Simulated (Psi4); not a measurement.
**Geometry relaxation, with input and output: CH$_{4}$F$_{2}$Si (part 1 of 2)**

- system: CH$_{4}$F$_{2}$Si, SMILES C[SiH](F)F
- method: wB97X-D/6-31G*, RKS (Psi4 1.11)

The atoms were displaced at random from an optimised geometry.

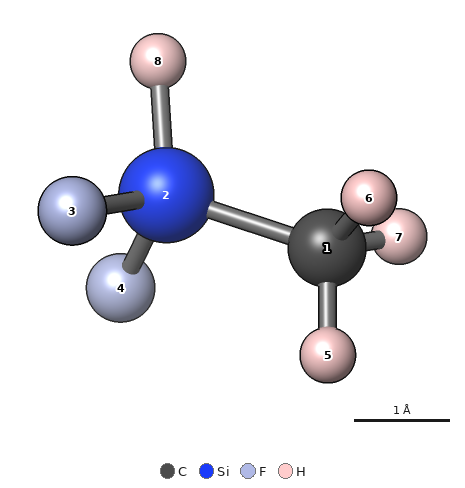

**Figure 1.** The structure as given in the input (ball-and-stick view, seen at a tilt; atoms are numbered from 1 in the order of the input).

**Input file (run.py)**
```python
import numpy as np
from ase.calculators.psi4 import Psi4
from ase.io import read
from ase.optimize import LBFGS

atoms = read('ch4f2si.xyz')
calc = Psi4(atoms=atoms, method='wb97x-d', basis='6-31G*', memory='1600MB', num_threads=1, charge=0, multiplicity=1, label='ch4f2si')
atoms.calc = calc

opt = LBFGS(atoms)
done = opt.run(fmax=0.05, steps=40)
print('converged:', done)
for s, p in zip(atoms.symbols, atoms.positions):
    print(f'{s:2s} {p[0]:12.6f} {p[1]:12.6f} {p[2]:12.6f}')
```

**File ch4f2si.xyz**
```
8
CH4F2Si
C     -0.473210     0.789960    -0.167130
Si     0.333374    -0.812320     0.192887
F      1.933226    -0.648830     0.270487
F     -0.016364    -1.732934    -1.043855
H     -0.088981     1.244576    -1.184217
H     -0.107543     1.701939     0.609031
H     -1.491050     0.861187    -0.165565
H     -0.040517    -1.386642     1.475088
```

Launch command:
```bash
python run.py
```

**Output**
```
gradient() will perform analytic gradient computation.

   => Loading Basis Set <=

    Name: 6-31G*
    Role: ORBITAL
    Keyword: BASIS

   => WB97X-D: Empirical Dispersion <=

    Chai and Head-Gordon Dispersion Correction

        s6 =       1.000000

         ---------------------------------------------------------
                                   SCF
                              RKS Reference
                        1 Threads,   1525 MiB Core
         ---------------------------------------------------------

  ==> Geometry <==

    Molecular point group: c1
    Full point group: C1

    Geometry (in Angstrom), charge = 0, multiplicity = 1:

       Center              X                  Y                   Z               Mass
    ------------   -----------------  -----------------  -----------------  -----------------
         C           -0.890613094726     1.544901793740    -0.032344719180    12.000000000000
         SI          -0.136684969285    -0.107457549137     0.320850834160    27.976926534650
         F            1.460781539247     0.031034039641     0.359102896637    18.998403162730
         F           -0.499483980272    -1.110502746191    -0.876837341322    18.998403162730
         H           -0.575341074265     1.895402021748    -1.020221722100     1.007825032230
         H           -0.590509699773     2.296962332795     0.704470059158     1.007825032230
         H           -1.982507080070     1.482619873072    -0.031445938022     1.007825032230
         H           -0.574248733326    -0.737924755600     1.585353119771     1.007825032230

  Running in c1 symmetry.

  Rotational constants: A =      0.22106  B =      0.20193  C =      0.12292 [cm^-1]
  Rotational constants: A =   6627.16800  B =   6053.62968  C =   3684.90031 [MHz]
  Nuclear repulsion =  181.841476151252635

  Charge       = 0
  Multiplicity = 1
  Electrons    = 42
  Nalpha       = 21
  Nbeta        = 21

  ==> Algorithm <==

  SCF Algorithm Type is DF.
  DIIS enabled.
  MOM disabled.
  Fractional occupation disabled.
  Guess Type is SAD.
  Energy threshold   = 1.00e-08
  Density threshold  = 1.00e-08
  Integral threshold = 1.00e-12

  ==> Primary Basis <==

  Basis Set: 6-31G*
    Blend: 6-31G*
    Number of shells: 34
    Number of basis functions: 72
    Number of Cartesian functions: 72
    Spherical Harmonics?: false
    Max angular momentum: 2

  ==> DFT Potential <==

   => LibXC <=

    Version 7.1.2

   => Composite Functional: WB97X-D <=

    wB97X-D Hyb-GGA Exchange-Correlation Functional

    Deriv               =              1
    GGA                 =           TRUE
    Meta                =          FALSE

    Exchange Hybrid     =           TRUE
    MP2 Hybrid          =          FALSE

   => Exchange-Correlation Functionals <=

    1.0000   wB97X-D range-separated functional

   => Exact (HF) Exchange <=

    0.7780            HF,LR [omega = 0.2000]
    0.2220               HF

   => LibXC Density Thresholds  <==

    XC_HYB_GGA_XC_WB97X_D:  1.00E-14

   => Molecular Quadrature <=

    Radial Scheme          =       TREUTLER
    Pruning Scheme         =           NONE
    Nuclear Scheme         =       TREUTLER

    Blocking Scheme        =         OCTREE
    BS radius alpha        =              1
    Pruning alpha          =              1
    Radial Points          =             75
    Spherical Points       =            302
    Total Points           =         173284
    Total Blocks           =           1362
    Max Points             =            256
    Max Functions          =             71
    Weights Tolerance      =       1.00E-15

   => Loading Basis Set <=

    Name: (6-31G* AUX)
    Role: JKFIT
    Keyword: DF_BASIS_SCF

  ==> Integral Setup <==

  DFHelper Memory: AOs need 0.058 GiB; user supplied 0.820 GiB.
  SCF_SUBTYPE=INCORE selected. In-core MEM_DF algorithm will be used.
  Using in-core AOs.

  ==> MemDFJK: Density-Fitted J/K Matrices <==

    J tasked:                   Yes
    K tasked:                   Yes
    wK tasked:                  Yes
    Omega:                2.000E-01
    Memory [MiB]:               839
    Algorithm:                 Core
    Schwarz Cutoff:           1E-12
    Mask sparsity (%):       0.3086
    Fitting Condition:        1E-10

   => Auxiliary Basis Set <=

  Basis Set: (6-31G* AUX)
    Blend: CC-PVDZ-JKFIT
    Number of shells: 144
    Number of basis functions: 473
    Number of Cartesian functions: 473
    Spherical Harmonics?: false
    Max angular momentum: 3

  Cached 100.0% of DFT collocation blocks in 0.298 [GiB].

  Minimum eigenvalue in the overlap matrix is 5.7720904212E-03.
  Reciprocal condition number of the overlap matrix is 9.3115596867E-04.
    Using symmetric orthogonalization.

  ==> Pre-Iterations <==

  SCF Guess: Superposition of Atomic Densities via on-the-fly atomic UHF (no occupation information).

   -------------------------
    Irrep   Nso     Nmo
   -------------------------
     A         72      72
   -------------------------
    Total      72      72
   -------------------------

  ==> Iterations <==

                           Total Energy        Delta E     RMS |[F,P]|

   @DF-RKS iter SAD:  -528.90816144130019   -5.28908e+02   0.00000e+00
   @DF-RKS iter   1:  -529.58674209608694   -6.78581e-01   8.49802e-03 DIIS/ADIIS
   @DF-RKS iter   2:  -529.62255115274331   -3.58091e-02   8.04673e-03 DIIS/ADIIS
   @DF-RKS iter   3:  -529.73537241818678   -1.12821e-01   8.22767e-04 DIIS/ADIIS
   @DF-RKS iter   4:  -529.73665902533878   -1.28661e-03   2.23346e-04 DIIS/ADIIS
   @DF-RKS iter   5:  -529.73679273480877   -1.33709e-04   3.05787e-05 DIIS
   @DF-RKS iter   6:  -529.73679643455728   -3.69975e-06   6.44397e-06 DIIS
   @DF-RKS iter   7:  -529.73679661113181   -1.76575e-07   1.15668e-06 DIIS
   @DF-RKS iter   8:  -529.73679661750782   -6.37601e-09   3.59865e-07 DIIS
   @DF-RKS iter   9:  -529.73679661777214   -2.64322e-10   1.95798e-07 DIIS
   @DF-RKS iter  10:  -529.73679661784524   -7.31006e-11   2.00083e-08 DIIS
   @DF-RKS iter  11:  -529.73679661784740   -2.16005e-12   2.93231e-09 DIIS
  Energy and wave function converged.

  ==> Post-Iterations <==

   Electrons on quadrature grid:
      Ntotal   =   41.9999580138 ; deviation = -4.199e-05

    Orbital Energies [Eh]
    ---------------------

    Doubly Occupied:

       1A    -66.351631     2A    -24.816610     3A    -24.816107
       4A    -10.296456     5A     -5.457750     6A     -3.804935
       7A     -3.802987     8A     -3.800085     9A     -1.290986
      10A     -1.273315    11A     -0.816025    12A     -0.646344
      13A     -0.571325    14A     -0.556832    15A     -0.540768
      16A     -0.515676    17A     -0.500981    18A     -0.499680
      19A     -0.486049    20A     -0.476060    21A     -0.408889

    Virtual:

      22A      0.126764    23A      0.138862    24A      0.156061
      25A      0.209991    26A      0.222772    27A      0.239676
      28A      0.249144    29A      0.309638    30A      0.382707
      31A      0.414557    32A      0.420525    33A      0.593309
      34A      0.621228    35A      0.638388    36A      0.774055
      37A      0.803118    38A      0.817580    39A      0.947061
      40A      0.961988    41A      0.978489    42A      1.025158
      43A      1.082027    44A      1.193323    45A      1.236656
      46A      1.302424    47A      1.340689    48A      1.350134
      49A      1.420751    50A      1.426577    51A      1.485450
      52A      1.624926    53A      1.771903    54A      1.773944
      55A      1.834247    56A      1.916490    57A      1.928908
      58A      1.933234    59A      1.946089    60A      1.956637
      61A      2.117555    62A      2.147560    63A      2.246990
      64A      2.273975    65A      2.343708    66A      2.377370
      67A      2.923952    68A      3.021606    69A      3.034473
      70A      4.089430    71A      4.258401    72A      4.456056

    Final Occupation by Irrep:
              A
    DOCC [    21 ]
    NA   [    21 ]
    NB   [    21 ]

  @DF-RKS Final Energy:  -529.73679661784740

   => Energetics <=

    Nuclear Repulsion Energy =            181.8414761512526354
    One-Electron Energy =               -1095.9133056129553552
    Two-Electron Energy =                 419.1016595131719100
    DFT Exchange-Correlation Energy =     -34.7644247468091976
    Empirical Dispersion Energy =          -0.0022019225073998
    VV10 Nonlocal Energy =                  0.0000000000000000
    Total Energy =                       -529.7367966178474035

Computation Completed

Properties will be evaluated at   0.000000,   0.000000,   0.000000 [a0]

Properties computed using the SCF density matrix

 Multipole Moments:

 ------------------------------------------------------------------------------------
     Multipole            Electronic (a.u.)      Nuclear  (a.u.)        Total (a.u.)
 ------------------------------------------------------------------------------------

 L = 1.  Multiply by 2.5417464519 to convert [e a0] to [Debye]
 Dipole X            :          3.8797688           -4.3996541           -0.5198853
 Dipole Y            :         -5.0692135            5.6443213            0.5751077
 Dipole Z            :         -1.3622991            1.6561350            0.2938359
 Magnitude           :                                                    0.8290773

 ------------------------------------------------------------------------------------

	total time  =          8 seconds =       0.13 minutes

         ------------------------------------------------------------
                                   SCF GRAD
         ------------------------------------------------------------

  ==> Geometry <==

    Molecular point group: c1
    Full point group: C1

    Geometry (in Angstrom), charge = 0, multiplicity = 1:

       Center              X                  Y                   Z               Mass
    ------------   -----------------  -----------------  -----------------  -----------------
         C           -0.890613094726     1.544901793740    -0.032344719180    12.000000000000
         SI          -0.136684969285    -0.107457549137     0.320850834160    27.976926534650
         F            1.460781539247     0.031034039641     0.359102896637    18.998403162730
         F           -0.499483980272    -1.110502746191    -0.876837341322    18.998403162730
         H           -0.575341074265     1.895402021748    -1.020221722100     1.007825032230
         H           -0.590509699773     2.296962332795     0.704470059158     1.007825032230
         H           -1.982507080070     1.482619873072    -0.031445938022     1.007825032230
         H           -0.574248733326    -0.737924755600     1.585353119771     1.007825032230

  Nuclear repulsion =  181.841476151252635

  ==> Basis Set <==

  Basis Set: 6-31G*
    Blend: 6-31G*
    Number of shells: 34
    Number of basis functions: 72
    Number of Cartesian functions: 72
    Spherical Harmonics?: false
    Max angular momentum: 2

  ==> DFJKGrad: Density-Fitted SCF Gradients <==

    Gradient:                    1
    J tasked:                  Yes
    K tasked:                  Yes
    wK tasked:                 Yes
    Omega:               2.000E-01
    Integrals threads:           1
    Memory [MiB]:             1144
    Schwarz Cutoff:          1E-12
    Fitting Condition:       1E-10

   => Auxiliary Basis Set <=

  Basis Set: (6-31G* AUX)
    Blend: CC-PVDZ-JKFIT
    Number of shells: 144
    Number of basis functions: 473
    Number of Cartesian functions: 473
    Spherical Harmonics?: false
    Max angular momentum: 3

  ==> DFT Potential <==

   => LibXC <=

    Version 7.1.2

   => Composite Functional: WB97X-D <=

    wB97X-D Hyb-GGA Exchange-Correlation Functional

    Deriv               =              1
    GGA                 =           TRUE
    Meta                =          FALSE

    Exchange Hybrid     =           TRUE
    MP2 Hybrid          =          FALSE

   => Exchange-Correlation Functionals <=

    1.0000   wB97X-D range-separated functional

   => Exact (HF) Exchange <=

    0.7780            HF,LR [omega = 0.2000]
    0.2220               HF

   => LibXC Density Thresholds  <==

    XC_HYB_GGA_XC_WB97X_D:  1.00E-14

   => Molecular Quadrature <=

    Radial Scheme          =       TREUTLER
    Pruning Scheme         =           NONE
    Nuclear Scheme         =       TREUTLER

    Blocking Scheme        =         OCTREE
    BS radius alpha        =              1
    Pruning alpha          =              1
    Radial Points          =             75
    Spherical Points       =            302
    Total Points           =         173284
    Total Blocks           =           1362
    Max Points             =            256
    Max Functions          =             71
    Weights Tolerance      =       1.00E-15

  -Total Gradient:
     Atom            X                  Y                   Z
    ------   -----------------  -----------------  -----------------
       1       -0.000209488730    -0.000510236892    -0.000032215685
       2        0.000067344621     0.000374435643    -0.000385289524
       3        0.000490272497     0.000393163694     0.000008727618
       4       -0.000252784184     0.000071464216    -0.000332539308
       5        0.000005707586    -0.000467716794     0.000187227252
       6       -0.000047487633     0.000471416416    -0.000245777039
       7        0.000929617598    -0.000009671035    -0.000140707178
       8       -0.000201831717    -0.000767149149     0.000256373394

	total time  =          3 seconds =       0.05 minutes
```

Time and hardware: the Psi4 run behind this (8 atoms in its input) needed 2.7 min (wall time) on one thread of AMD EPYC 7R43 (Zen 3). The host was shared with other jobs.
